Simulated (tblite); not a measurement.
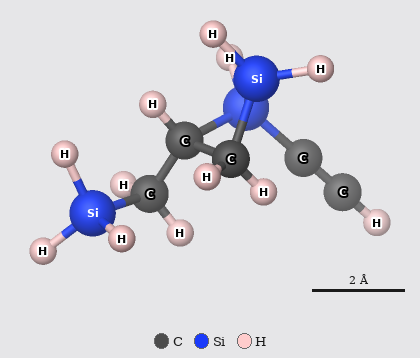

Figure 1. The input geometry (ball-and-stick view, seen at a tilt).

## Geometry relaxation of C5H12Si3 (part 1 of 4)

- system: C5H12Si3
- method: GFN2-xTB geometry optimisation, gas phase (tblite 0.8.0)

It belongs to a series of runs on one base structure; here: constitutional isomer.

### The input
```
{"job": {"kind": "relax", "xc": "GFN2-xTB", "basis": "xTB"}, "charge": 0, "multiplicity": 1}
C      3.574300    -0.508000    -0.978500
C      2.683200     0.154800    -0.491300
Si     1.368500     1.115800     0.239300
Si     0.631400     0.391300     2.206100
C      0.014200    -0.750100     0.890100
C     -0.355300     0.480200     0.074000
C     -0.867000     0.131200    -1.286000
Si    -2.628300    -0.475000    -1.014200
H      4.364900    -1.079800    -1.426300
H      1.547300     2.560500     0.195800
H     -0.365500     1.214000     2.871700
H      1.696300    -0.141400     3.074100
H      0.800400    -1.321000     0.348800
H     -0.881300    -1.338500     1.093300
H     -1.076600     1.143900     0.606800
H     -0.253600    -0.664100    -1.747400
H     -0.927700     0.974800    -1.987000
H     -2.663500    -1.763400    -0.322100
H     -3.256800     0.524400    -0.104300
H     -3.410000    -0.465100    -2.245800
```

The first line tells a small driver script what to run in tblite; the rest is the geometry in Å.

Hardware: 1 CPU thread, shared host.

Command:
```bash
OMP_NUM_THREADS=1 python <driver script> task.json out
```

### Output
```
step      E/eV     max force
  0    -594.01778    3.443
  1    -594.34184    3.467
  2    -594.35153    6.741
  3    -594.66418    1.301
  4    -594.79919    1.138
  5    -594.90353    1.012
  6    -594.95810    0.557
  7    -595.01909    0.541
  8    -595.07934    0.850
  9    -595.13077    0.819
 10    -595.16784    0.407
 11    -595.19482    0.318
 12    -595.21506    0.351
 13    -595.22675    0.270
 14    -595.23600    0.217
 15    -595.24592    0.222
 16    -595.25597    0.266
 17    -595.26537    0.281
 18    -595.27340    0.244
 19    -595.28196    0.195
 20    -595.29276    0.273
 21    -595.30368    0.336
 22    -595.31295    0.316
 23    -595.32219    0.234
 24    -595.33487    0.325
 25    -595.35344    0.440
 26    -595.37683    0.391
 27    -595.39623    0.297
 28    -595.40770    0.311
 29    -595.41726    0.280
 30    -595.42589    0.221
 31    -595.43290    0.175
 32    -595.43908    0.187
 33    -595.44484    0.250
 34    -595.45092    0.214
 35    -595.45728    0.168
 36    -595.46297    0.157
 37    -595.46701    0.168
 38    -595.47050    0.180
 39    -595.47352    0.159
 40    -595.47640    0.126
 41    -595.47918    0.121
 42    -595.48203    0.144
 43    -595.48476    0.179
 44    -595.48704    0.140
 45    -595.48869    0.111
 46    -595.49014    0.104
 47    -595.49180    0.108
 48    -595.49372    0.108
 49    -595.49548    0.095
 50    -595.49702    0.121
 51    -595.49827    0.103
 52    -595.49937    0.067
 53    -595.50038    0.077
 54    -595.50138    0.075
 55    -595.50240    0.077
 56    -595.50359    0.082
 57    -595.50518    0.107
 58    -595.50720    0.101
 59    -595.50904    0.102
 60    -595.51031    0.081
 61    -595.51125    0.081
 62    -595.51238    0.105
 63    -595.51420    0.118
 64    -595.51666    0.138
 65    -595.51877    0.110
 66    -595.52022    0.076
 67    -595.52133    0.077
 68    -595.52260    0.085
 69    -595.52408    0.096
 70    -595.52554    0.090
 71    -595.52668    0.076
 72    -595.52783    0.082
 73    -595.52904    0.075
 74    -595.53006    0.064
 75    -595.53066    0.047
 76    -595.53107    0.044
 77    -595.53151    0.044
 78    -595.53200    0.053
 79    -595.53242    0.057
 80    -595.53274    0.048
 81    -595.53297    0.033
 82    -595.53316    0.049
 83    -595.53330    0.030
 84    -595.53340    0.020
 85    -595.53350    0.028
 86    -595.53363    0.038
 87    -595.53378    0.028
 88    -595.53392    0.028
 89    -595.53403    0.026
 90    -595.53416    0.041
 91    -595.53432    0.058
 92    -595.53451    0.042
 93    -595.53472    0.029
 94    -595.53490    0.030
 95    -595.53508    0.050
 96    -595.53530    0.081
 97    -595.53555    0.063
 98    -595.53581    0.059
 99    -595.53599    0.027
100    -595.53609    0.023
101    -595.53618    0.029
102    -595.53632    0.025
103    -595.53653    0.035
104    -595.53675    0.034
105    -595.53689    0.018
106    -595.53694    0.017
107    -595.53699    0.021
108    -595.53706    0.027
109    -595.53717    0.027
110    -595.53737    0.018
111    -595.53742    0.012
112    -595.53745    0.011
113    -595.53747    0.011
114    -595.53751    0.013
115    -595.53755    0.019
116    -595.53759    0.020
117    -595.53762    0.015
118    -595.53765    0.013
119    -595.53769    0.020
120    -595.53775    0.025
121    -595.53782    0.026
122    -595.53788    0.023
123    -595.53793    0.017
124    -595.53797    0.016
125    -595.53801    0.024
126    -595.53807    0.031
127    -595.53815    0.034
128    -595.53825    0.024
129    -595.53834    0.021
130    -595.53843    0.019
131    -595.53850    0.020
132    -595.53855    0.029
133    -595.53860    0.016
134    -595.53865    0.021
135    -595.53868    0.018
136    -595.53871    0.009
```

### Trajectory as extended XYZ (Å, eV, eV/Å), 40 of the 137 frames kept, from step=0 to step=136
```
20
Properties=species:S:1:pos:R:3:forces:R:3 step=0 energy=-594.01778
C     3.5743   -0.5080   -0.9785   -0.0840   0.1000  -0.0300
C     2.6832    0.1548   -0.4913    1.6730  -1.2310  -1.2380
Si    1.3685    1.1158    0.2393    0.9030   3.3090   0.3010
Si    0.6314    0.3913    2.2061    1.7570  -0.3420   2.8510
C     0.0142   -0.7501    0.8901   -1.4820  -0.8110   0.0080
C    -0.3553    0.4802    0.0740   -0.3970   0.0130  -1.4610
C    -0.8670    0.1312   -1.2860   -0.8350  -0.5440  -0.8830
Si   -2.6283   -0.4750   -1.0142   -0.7990   0.1520   0.1700
H     4.3649   -1.0798   -1.4263   -0.5530   0.3770   0.3710
H     1.5473    2.5605    0.1958    0.1550   0.2580  -0.5280
H    -0.3655    1.2140    2.8717   -0.0950  -0.2050   0.1560
H     1.6963   -0.1414    3.0741   -0.3850  -0.0850   0.2790
H     0.8004   -1.3210    0.3488   -0.7550  -0.0020   0.5920
H    -0.8813   -1.3385    1.0933    0.2730  -0.5130  -0.0390
H    -1.0766    1.1439    0.6068    0.3670  -0.4510  -0.4650
H    -0.2536   -0.6641   -1.7474   -0.0600   0.4840   0.1320
H    -0.9277    0.9748   -1.9870    0.3660  -0.0450   0.2230
H    -2.6635   -1.7634   -0.3221   -0.0810  -0.0640  -0.1570
H    -3.2568    0.5244   -0.1043    0.0520  -0.2430  -0.2090
H    -3.4100   -0.4651   -2.2458   -0.0180  -0.1560  -0.0710
20
Properties=species:S:1:pos:R:3:forces:R:3 step=3 energy=-594.66418
C     3.5921   -0.5187   -0.9919   -0.8430   0.6870   0.4110
C     2.7003    0.1466   -0.5164    0.4220  -0.0840  -0.3860
Si    1.4041    1.2104    0.2617    0.0010  -0.2290   0.4310
Si    0.6919    0.3767    2.2855   -0.0670  -0.0110  -0.6040
C    -0.0281   -0.7485    0.8987   -0.0790   0.4550   0.3590
C    -0.3507    0.4768    0.0223    0.4280  -0.0310  -0.0150
C    -0.9073    0.1104   -1.3241   -0.0710   0.0250   0.0650
Si   -2.6665   -0.4723   -1.0089   -0.2750  -0.1560  -0.1070
H     4.3581   -1.0774   -1.4196    0.3210  -0.3180  -0.1590
H     1.5607    2.6092    0.1643    0.2690   1.1510  -0.5430
H    -0.3680    1.2018    2.8820    0.1520  -0.2900   0.1800
H     1.6990   -0.1586    3.1100    0.5580  -0.5630   1.0310
H     0.7605   -1.3229    0.3803   -0.4560  -0.0880   0.4520
H    -0.8858   -1.3747    1.0955   -0.1080  -0.2550   0.0730
H    -1.0596    1.1227    0.5804    0.2070  -0.1520  -0.4620
H    -0.2546   -0.6468   -1.7471   -0.0200  -0.0840  -0.2940
H    -0.9114    0.9749   -1.9816    0.0650   0.0990  -0.1900
H    -2.6687   -1.7668   -0.3307   -0.1270  -0.0840  -0.1230
H    -3.2575    0.5157   -0.1116   -0.1850   0.0730   0.0790
H    -3.4136   -0.4737   -2.2518   -0.1900  -0.1450  -0.2000
20
Properties=species:S:1:pos:R:3:forces:R:3 step=7 energy=-595.01909
C     3.5826   -0.4983   -0.9965   -0.2180   0.2620   0.0860
C     2.7022    0.1980   -0.5466    0.2700   0.1270  -0.0600
Si    1.4424    1.2904    0.3057   -0.0700   0.1370  -0.2250
Si    0.7602    0.3443    2.3116    0.2510  -0.1820   0.2070
C    -0.0679   -0.7213    0.9455    0.2130  -0.1000   0.0130
C    -0.3031    0.4681   -0.0048   -0.0300   0.0310   0.1410
C    -0.9161    0.1032   -1.3417    0.1800  -0.0510   0.0110
Si   -2.7105   -0.4807   -1.0269    0.2640   0.1470  -0.0870
H     4.3561   -1.0935   -1.4159   -0.3140   0.1430   0.1320
H     1.6057    2.7539    0.0588    0.0150  -0.4690  -0.1750
H    -0.3326    1.1401    2.9202    0.3010  -0.2260   0.1540
H     1.7364   -0.2362    3.2590   -0.3860   0.0220  -0.0580
H     0.6824   -1.3478    0.4709    0.2730  -0.2750   0.0230
H    -0.9044   -1.4013    1.1158   -0.1910   0.4590   0.2140
H    -1.0263    1.1127    0.4970   -0.0770   0.3640   0.0230
H    -0.2740   -0.6504   -1.7997   -0.1570  -0.0980  -0.1890
H    -0.8992    0.9778   -2.0016   -0.0690  -0.0980   0.0360
H    -2.6976   -1.7867   -0.3577   -0.1310   0.0220  -0.1480
H    -3.2911    0.5171   -0.1076   -0.0750  -0.1340  -0.1330
H    -3.4504   -0.5050   -2.2885   -0.0490  -0.0820   0.0320
20
Properties=species:S:1:pos:R:3:forces:R:3 step=10 energy=-595.16784
C     3.5631   -0.4592   -0.9951   -0.2230   0.2450   0.1180
C     2.7140    0.2735   -0.5537    0.1470   0.0750  -0.0310
Si    1.4439    1.3291    0.2958   -0.1310  -0.2150   0.1910
Si    0.8219    0.3057    2.3296    0.0330   0.1950  -0.1660
C    -0.0507   -0.7245    0.9714    0.0440   0.1720  -0.1120
C    -0.2810    0.4700    0.0123   -0.0210   0.0110  -0.3000
C    -0.8818    0.0984   -1.3382   -0.3580  -0.1450  -0.1290
Si   -2.6902   -0.4698   -1.0535   -0.1600  -0.0750   0.0410
H     4.3071   -1.0823   -1.3949    0.0470  -0.0870  -0.0730
H     1.6315    2.7556   -0.0270   -0.0390  -0.1710  -0.0980
H    -0.2617    1.0700    2.9672    0.1180  -0.0160   0.1950
H     1.7014   -0.2798    3.3354   -0.0370  -0.1360   0.0250
H     0.6814   -1.4019    0.5230   -0.0640  -0.0270  -0.0860
H    -0.9376   -1.3292    1.1619   -0.0230   0.2630   0.1970
H    -1.0166    1.1627    0.4557    0.1680  -0.1520   0.1480
H    -0.3085   -0.6726   -1.8594    0.1070   0.0450   0.1650
H    -0.9055    0.9649   -2.0092    0.1250   0.0070   0.1390
H    -2.7342   -1.7929   -0.3969   -0.0170   0.1630  -0.1770
H    -3.3236    0.5009   -0.1241    0.0840  -0.1740  -0.2470
H    -3.4779   -0.5339   -2.3036    0.1990   0.0220   0.2000
20
Properties=species:S:1:pos:R:3:forces:R:3 step=14 energy=-595.23600
C     3.5518   -0.4317   -0.9928    0.0550  -0.0250  -0.0200
C     2.7288    0.3272   -0.5526    0.0820  -0.0270   0.0040
Si    1.4324    1.3260    0.3065    0.0600   0.0900  -0.1630
Si    0.8542    0.3126    2.3242   -0.0300  -0.0310   0.1100
C    -0.0425   -0.7068    0.9660   -0.0240  -0.0040   0.0770
C    -0.2777    0.4645   -0.0123    0.0310  -0.0080   0.1140
C    -0.9009    0.0839   -1.3491    0.1510   0.0670   0.0390
Si   -2.6974   -0.4768   -1.0632    0.0580  -0.0250  -0.0320
H     4.2806   -1.0790   -1.3916   -0.0190   0.0290  -0.0390
H     1.6336    2.7290   -0.0781   -0.0740   0.0040  -0.0320
H    -0.2145    1.0421    3.0203    0.0430   0.0750   0.1320
H     1.6774   -0.3186    3.3624   -0.0150  -0.0690  -0.1550
H     0.6621   -1.4243    0.5310   -0.1700   0.0220  -0.0720
H    -0.9497   -1.2558    1.2116   -0.0210   0.0640   0.0980
H    -0.9903    1.1585    0.4594   -0.0390  -0.0850   0.0430
H    -0.3084   -0.6782   -1.8589    0.0320  -0.0240   0.0750
H    -0.8940    0.9623   -1.9982   -0.0180   0.0240  -0.0590
H    -2.7520   -1.7869   -0.4332    0.0100  -0.2050   0.0490
H    -3.3319    0.4792   -0.1591   -0.0720   0.1090   0.0430
H    -3.4665   -0.5425   -2.2954   -0.0390   0.0190  -0.2130
20
Properties=species:S:1:pos:R:3:forces:R:3 step=17 energy=-595.26537
C     3.5559   -0.4210   -0.9954   -0.0900   0.1010   0.0450
C     2.7508    0.3557   -0.5518    0.1180  -0.1400  -0.0450
Si    1.4353    1.3350    0.2946   -0.0060   0.0190   0.0120
Si    0.8668    0.3175    2.3318    0.0100   0.0040   0.0250
C    -0.0468   -0.6924    0.9774   -0.0010  -0.0720   0.1230
C    -0.2690    0.4594   -0.0125   -0.0300   0.1590   0.1070
C    -0.8939    0.0858   -1.3487   -0.0110  -0.0480   0.0530
Si   -2.6999   -0.4898   -1.0746    0.0230   0.0220  -0.0120
H     4.2676   -1.0761   -1.4006    0.1130  -0.0630  -0.0910
H     1.6216    2.7278   -0.1185   -0.0730   0.0890  -0.0270
H    -0.1792    1.0407    3.0785    0.0780   0.0470   0.0250
H     1.6691   -0.3615    3.3571    0.0270  -0.0490  -0.1650
H     0.6119   -1.4326    0.5247    0.0240  -0.1290  -0.0020
H    -0.9602   -1.2041    1.2604   -0.1650  -0.0330   0.0580
H    -0.9799    1.1359    0.4692   -0.1920   0.1990   0.0500
H    -0.2985   -0.6843   -1.8424    0.0200   0.0080  -0.0190
H    -0.8871    0.9654   -2.0018    0.0020  -0.0960   0.0120
H    -2.7598   -1.8169   -0.4488    0.0260   0.0560  -0.0530
H    -3.3478    0.4836   -0.1755    0.0420  -0.0860  -0.0890
H    -3.4621   -0.5434   -2.3263    0.0860   0.0120  -0.0080
20
Properties=species:S:1:pos:R:3:forces:R:3 step=21 energy=-595.30368
C     3.5724   -0.4137   -1.0066    0.1350  -0.1320  -0.1120
C     2.7824    0.3672   -0.5466   -0.2100   0.0640   0.0720
Si    1.4389    1.3451    0.2836   -0.0290  -0.0480   0.0560
Si    0.8782    0.3295    2.3380    0.0510  -0.0510  -0.0930
C    -0.0652   -0.6884    1.0101   -0.1800   0.1400  -0.0880
C    -0.2831    0.4800    0.0198   -0.1340  -0.1250  -0.0390
C    -0.8849    0.0800   -1.3264   -0.0130   0.0050   0.0400
Si   -2.6920   -0.5049   -1.0950    0.0500  -0.0270  -0.0660
H     4.2744   -1.0778   -1.4327   -0.0510   0.1160   0.0430
H     1.5803    2.7416   -0.1670   -0.0370  -0.0680   0.0270
H    -0.1153    1.0604    3.1539    0.1080  -0.0020  -0.0720
H     1.6749   -0.4295    3.2963    0.1500  -0.0680   0.0120
H     0.5447   -1.4622    0.5215   -0.1450   0.1560   0.2600
H    -1.0030   -1.1470    1.3303    0.0770  -0.0200  -0.0700
H    -1.0135    1.1548    0.4966    0.0900   0.0230  -0.1030
H    -0.2764   -0.6870   -1.8140    0.0190   0.0250   0.1120
H    -0.8780    0.9432   -2.0006    0.0130  -0.0120   0.0600
H    -2.7582   -1.8377   -0.4805    0.0150   0.0810  -0.0570
H    -3.3553    0.4691   -0.2174   -0.0110  -0.0410  -0.0070
H    -3.4264   -0.5381   -2.3664    0.1000  -0.0160   0.0240
20
Properties=species:S:1:pos:R:3:forces:R:3 step=24 energy=-595.33487
C     3.5809   -0.4071   -1.0201   -0.2250   0.2110   0.1030
C     2.7892    0.3690   -0.5438   -0.0360  -0.1350  -0.0700
Si    1.4360    1.3492    0.2869   -0.0900  -0.0830  -0.1560
Si    0.9013    0.3257    2.3346    0.0470  -0.1650   0.1300
C    -0.1086   -0.6631    1.0320    0.0100   0.0210   0.2050
C    -0.3103    0.4865    0.0364    0.1830   0.1340  -0.0360
C    -0.8847    0.0721   -1.3076    0.0920   0.0410  -0.0970
Si   -2.6812   -0.5170   -1.1198    0.0030   0.0590   0.0280
H     4.2805   -1.0659   -1.4546   -0.0160   0.0860   0.0310
H     1.5438    2.7487   -0.2025   -0.0100  -0.2430   0.1080
H    -0.0434    1.0723    3.1974    0.1430  -0.0260  -0.0890
H     1.7073   -0.4943    3.2532    0.0360   0.0720  -0.0990
H     0.4719   -1.4653    0.5671    0.0270   0.0900   0.0560
H    -1.0361   -1.1138    1.3739   -0.1580   0.0280   0.0120
H    -1.0298    1.1818    0.4962    0.0360   0.0160  -0.0910
H    -0.2559   -0.6856   -1.7770    0.0540  -0.0940   0.0790
H    -0.8675    0.9232   -1.9894   -0.0010   0.1420  -0.0340
H    -2.7550   -1.8392   -0.5168    0.0000  -0.1640   0.0500
H    -3.3621    0.4460   -0.2538   -0.0710   0.0390   0.0640
H    -3.3813   -0.5385   -2.3954   -0.0250  -0.0300  -0.1960
```

Run time: the GFN2-xTB geometry optimisation behind this (20 atoms in its input) needed 2.5 s on one thread of Arm Neoverse N1, with a peak memory of 0.18 GiB. The machine was shared, so the time is rough.
